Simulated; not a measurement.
**C2H4F2O (SMILES FCOCF): density, localisation and related maps**

Input

```
crystal:
  periodic: [false, false, false]
  atoms:
    - { symbol: F, position_ang: [-1.7757, 0.8358, -1.2944] }
    - { symbol: C, position_ang: [-0.6119, 0.706, -0.63] }
    - { symbol: O, position_ang: [-0.5018, -0.6348, -0.2155] }
    - { symbol: C, position_ang: [0.4929, -0.7887, 0.668] }
    - { symbol: F, position_ang: [1.6438, -0.2959, 0.1444] }
    - { symbol: H, position_ang: [-0.6216, 1.3787, 0.2032] }
    - { symbol: H, position_ang: [0.2181, 0.9885, -1.3202] }
    - { symbol: H, position_ang: [0.3502, -0.2689, 1.6254] }
    - { symbol: H, position_ang: [0.68, -1.8632, 0.888] }
basis:
  gaussian: { orbitals: def2-SVP }
hamiltonian:
  xc: pbe
  dispersion: d4
relax:
  f_tol: 0.015
  max_steps: 40
output:
  orbitals: {}
```

Launched as:

```sh
dft run input.yaml --threads 1 --pin off --max-ram 2048MiB --backend cpu --events-out ev --progress --plain --runs-dir out
```

The fields are those of the relaxed geometry.

All numbers below come from an electronic-structure code, RKS PBE-D4/def2-SVP.

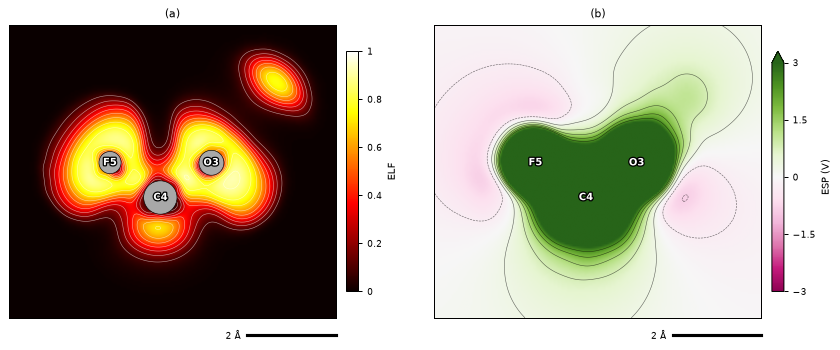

Figure 1. (a) electron localisation function; (b) molecular electrostatic potential on the plane of atoms O3, C4 and F5. Grey discs cover the atomic cores in the ELF map.

Question: Read the bonding off the picture.

Answer: The plane passes through O, C and F nuclei. C–F (1.38 Å): the ELF peaks at about 0.85 between the atoms: a shared but strongly polarised pair. C–O (1.39 Å): the ELF peaks at about 0.90 between the atoms: a shared but strongly polarised pair. The ELF also peaks beside F5 and O3, away from the bonds: lone-pair regions. In this plane, outside the dense part of the molecule, the potential is most negative (−0.8 V) near O3.

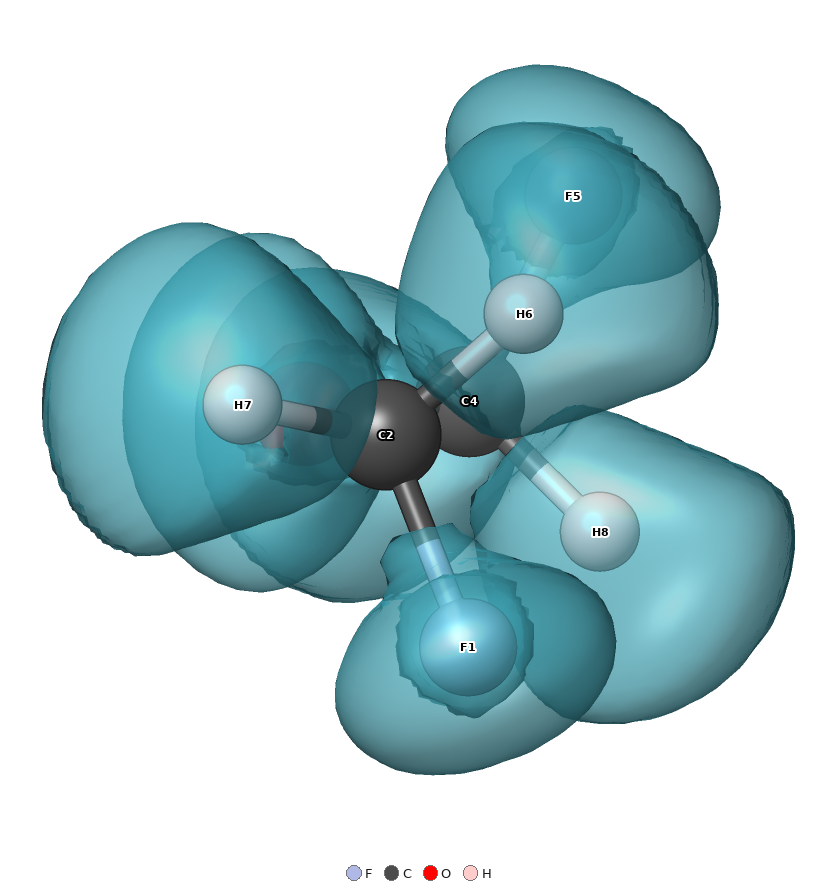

Figure 2. Isosurface of the electron localisation function at 0.75 (cyan), seen at an oblique angle. Only the valence region is drawn (cores and ρ < 0.01 e/Å³ removed).

Question: What do the ELF domains correspond to?

Answer: At this value the surface marks out four regions around hydrogen nuclei, two regions on F in which the atom's valence shell and bonds are merged and one region on O in which the atom's valence shell and bonds are merged.

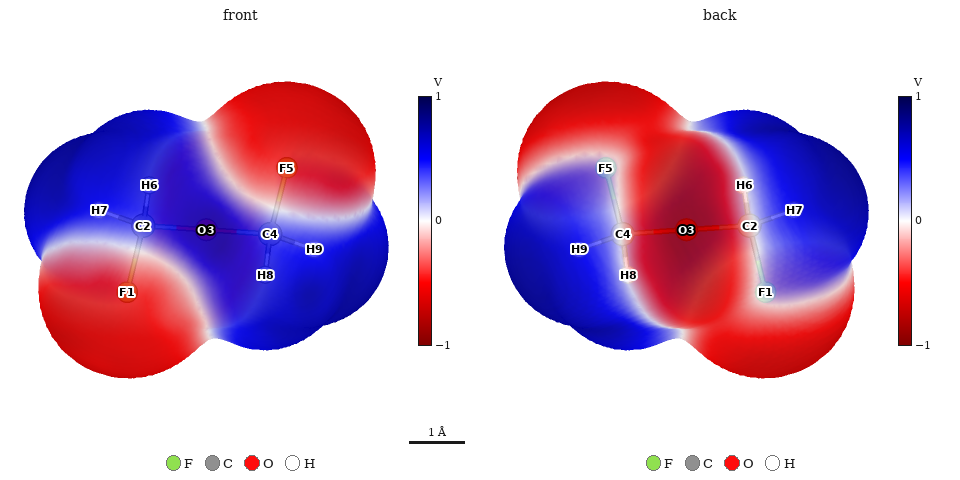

Figure 3. The electrostatic potential painted on the density surface at 0.001 e/bohr³, seen from the front and from behind; the colour scale runs from red (negative) to blue (positive).

Question: Where is the surface potential most negative and most positive?

Answer: The most negative region (about −0.8 V) lies over O3, the most positive (about +0.8 V) over C2, C4, H7 and H9.

The PBE-D4/def2-SVP relaxation behind this (9 atoms in its input) took 43 s of wall time on one thread (processor not recorded). The program was a development build.
